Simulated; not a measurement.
Ta wire along [111], 24 atoms a period: electronic bands.

Level of theory: DFT PBE, plane waves, PAW; bands of a perfect wire; PAW set soft_1. Run with cutoff 420 eV, 1×1×29 k-mesh, Fermi-Dirac occupations, smearing width 0.05 eV, PAW set soft 1. The program's warnings: xc potential rough in thin density. Spin-orbit coupling is left out.

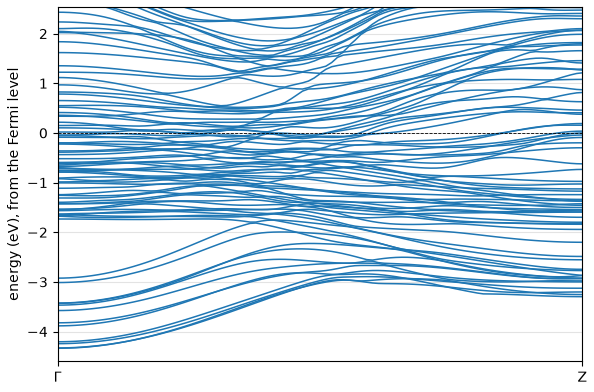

Electronic bands along the path.

Read off the main features.

Of the bands kept, 9 cross the Fermi level on this path. An even count of 312 valence electrons could fill 156 bands, but bands overlap in energy here, so the system is a metal.

The electronic bands at the labelled points (eV, zero at the Fermi level; # counts the bands kept):

| point | #47 | #48 | #49 | #50 | #51 | #52 | #53 | #54 |
| --- | --- | --- | --- | --- | --- | --- | --- | --- |
| Γ | -0.20 | -0.09 | -0.06 | -0.04 | 0.02 | 0.10 | 0.15 | 0.22 |
| Z | 0.38 | 0.41 | 0.46 | 0.63 | 0.82 | 0.87 | 1.08 | 1.21 |

Cost of the run (SCF, bands and DOS, PBE, Ta, 24 atoms, k-mesh 1×1×29, cutoff 420 eV): 6.7 min of wall time on 4 threads of Arm Neoverse V1, shared host.

[Hosts, paths, dates, database ids (printed as entryN), source tags and the programs' standing remarks are cut or masked in the printed files.]
